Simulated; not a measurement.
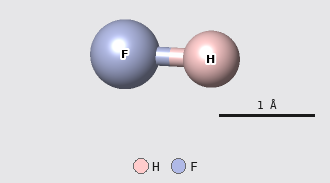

**Figure 1.** The starting structure (ball-and-stick view, seen at a tilt).

## Geometry relaxation of HF

HF, computed with RHF-MP2, frozen core/def2-SVPD.

Input file:
```yaml
crystal:
  periodic: [false, false, false]
  atoms:
    - { symbol: H, position_ang: [0.0, 0.0, 0.038757] }
    - { symbol: F, position_ang: [0.0, 0.0, 0.971243] }
basis:
  gaussian: { orbitals: def2-SVPD }
hamiltonian:
  xc: hf
output:
  forces: true
correlation:
  method: mp2
relax:
  f_tol: 0.003
  max_steps: 120
```

Run on 1 thread of Arm Neoverse V2, 112 GiB of memory available, shared host.

Command:
```bash
dft run input.yaml --threads 1 --pin off --max-ram 2560MiB --backend cpu --events-out ev --progress --plain --runs-dir out
```

Output:
```
The last accepted step is kept in [file] (removed where the run ends without a failure and the disk answers)
Engine: dft, aarch64-unknown-linux-gnu
Functional definition: HF
  exchange = exact_x
  correlation = 0
these checks for a lower state are left out or cut short: cluster_reference
312 factors; integrals over basis functions are off by at most 3.5e-4 eV
mean field evaluation 1: about -2718.6826 eV, gradient 2.4e1 eV
mean field evaluation 2: about -2718.6825 eV, gradient 2.4e1 eV
mean field evaluation 4: about -2719.6194 eV, gradient 1.2e0 eV
mean field evaluation 8: about -2719.6240 eV, gradient 1.3e-3 eV
mean field -2719.62395698 eV, -99.9443369917 hartree, gradient 4.1e-7 eV, S^2 0.000000; 0 other end points of the search recorded, 0 dependent functions left out
1 core orbitals not correlated: weight in the atoms' cores, before any rotation towards them, 1.000 or more for the frozen orbitals, at most 0.000 for the correlated occupied ones
reference -2719.62395698 eV, -99.9443369917 hartree; 4, 4 occupied and 26, 26 virtual orbitals, 312 factors
second order -5.81808602 eV of doubles, -0.00000000 eV of singles
the calculation of the forces begins
relax step   1: F+E_penalty+E_count = -2725.44204300 eV  Δ(F+E_penalty+E_count) = +0.000e0 eV  max|allowed force component| = 5.320e-1 eV/Å  Δτ_max = 0.0000 Å  (37 SCF iters, accepted)
these checks for a lower state are left out or cut short: starts, cluster_reference, orbital_swaps, neighbouring_geometries, increment
312 factors; integrals over basis functions are off by at most 3.4e-4 eV
mean field evaluation 16: about -2719.6373 eV, gradient 3.3e-3 eV
mean field -2719.63731154 eV, -99.9448277628 hartree, gradient 9.6e-7 eV, S^2 0.000000; 0 other end points of the search recorded, 0 dependent functions left out
1 core orbitals not correlated: weight in the atoms' cores, before any rotation towards them, 1.000 or more for the frozen orbitals, at most 0.000 for the correlated occupied ones
reference -2719.63731154 eV, -99.9448277628 hartree; 4, 4 occupied and 26, 26 virtual orbitals, 312 factors
second order -5.80709890 eV of doubles, -0.00000000 eV of singles
the calculation of the forces begins
relax step   2: F+E_penalty+E_count = -2725.44441044 eV  Δ(F+E_penalty+E_count) = -2.367e-3 eV  max|allowed force component| = 1.161e-1 eV/Å  Δτ_max = 0.0036 Å  (30 SCF iters, accepted)
these checks for a lower state are left out or cut short: starts, cluster_reference, orbital_swaps, neighbouring_geometries, increment
312 factors; integrals over basis functions are off by at most 3.4e-4 eV
mean field -2719.64046815 eV, -99.9449437659 hartree, gradient 1.0e-6 eV, S^2 0.000000; 0 other end points of the search recorded, 0 dependent functions left out
1 core orbitals not correlated: weight in the atoms' cores, before any rotation towards them, 1.000 or more for the frozen orbitals, at most 0.000 for the correlated occupied ones
reference -2719.64046815 eV, -99.9449437659 hartree; 4, 4 occupied and 26, 26 virtual orbitals, 312 factors
second order -5.80405638 eV of doubles, -0.00000000 eV of singles
the calculation of the forces begins
relax step   3: F+E_penalty+E_count = -2725.44452453 eV  Δ(F+E_penalty+E_count) = -1.141e-4 eV  max|allowed force component| = 2.917e-3 eV/Å  Δτ_max = 0.0010 Å  (30 SCF iters, accepted)
these checks for a lower state are left out or cut short: cluster_reference
312 factors; integrals over basis functions are off by at most 3.4e-4 eV
mean field evaluation 32: about -2718.7102 eV, gradient 2.4e1 eV
```

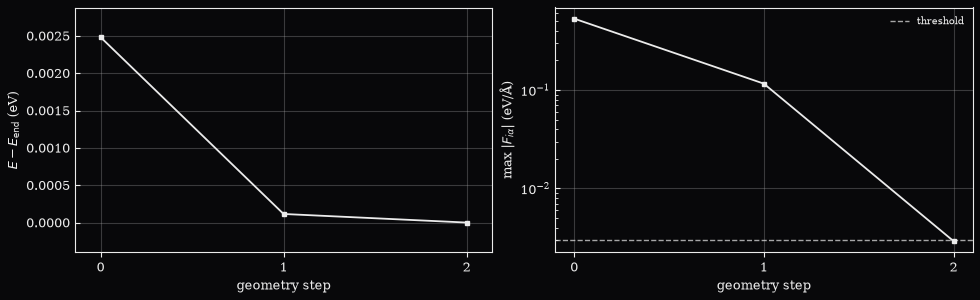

**Figure 2.** Progress of the relaxation, step by step (the first geometry is step 0 here and step 1 in the log). The largest moves after the best rigid fit, 0.005 Å, are those of H1 and F2. By element the largest moves are H 0.005 Å, F 0.005 Å. Among the contacts that change: H1–F2 0.932 → 0.923 Å. After 2 geometry steps the energy has fallen by 0.002 eV. The largest force component goes from 0.53 to 0.0029 eV/Å. (Atoms are counted from 1 in the order of the input.)

```
mean field -2719.64046815 eV, -99.9449437659 hartree, gradient 1.0e-6 eV, S^2 0.000000; 1 other end points of the search recorded, 0 dependent functions left out
1 core orbitals not correlated: weight in the atoms' cores, before any rotation towards them, 1.000 or more for the frozen orbitals, at most 0.000 for the correlated occupied ones
reference -2719.64046815 eV, -99.9449437659 hartree; 4, 4 occupied and 26, 26 virtual orbitals, 312 factors
second order -5.80405638 eV of doubles, -0.00000000 eV of singles
the calculation of the forces begins
Total energy: -2725.44452453 eV, -100.1582389039 hartree
Atom 0 at     0.000000     0.000000     0.043393 Å, force    -0.000000     0.000000    -0.002917 eV/Å
Atom 1 at    -0.000000    -0.000000     0.966607 Å, force     0.000000    -0.000000     0.002917 eV/Å
Dipole moment:    -0.000000     0.000000    -0.382910 e Å
Checks for a lower state left out: cluster_reference
```

Trajectory as extended XYZ (Å, eV, eV/Å), 3 frames, from step=1 to step=3:
```
2
Properties=species:S:1:pos:R:3:forces:R:3 step=1 energy=-2725.44204
H     0.0000    0.0000    0.0388    0.0000   0.0000   0.5320
F     0.0000    0.0000    0.9712    0.0000   0.0000  -0.5320
2
Properties=species:S:1:pos:R:3:forces:R:3 step=2 energy=-2725.44441
H     0.0000    0.0000    0.0424    0.0000   0.0000   0.1161
F     0.0000    0.0000    0.9676    0.0000   0.0000  -0.1161
2
Properties=species:S:1:pos:R:3:forces:R:3 step=3 energy=-2725.44452
H     0.0000    0.0000    0.0434    0.0000   0.0000  -0.0029
F     0.0000    0.0000    0.9666    0.0000   0.0000   0.0029
```

Summary:

- outcome: converged
- total energy: −2725.4445 eV
- mean-field energy: −2719.6405 eV
- largest force (length of the vector) at the end: 0.003 eV/Å
- wall time: 0.53 s
- peak memory: 0.075 GiB
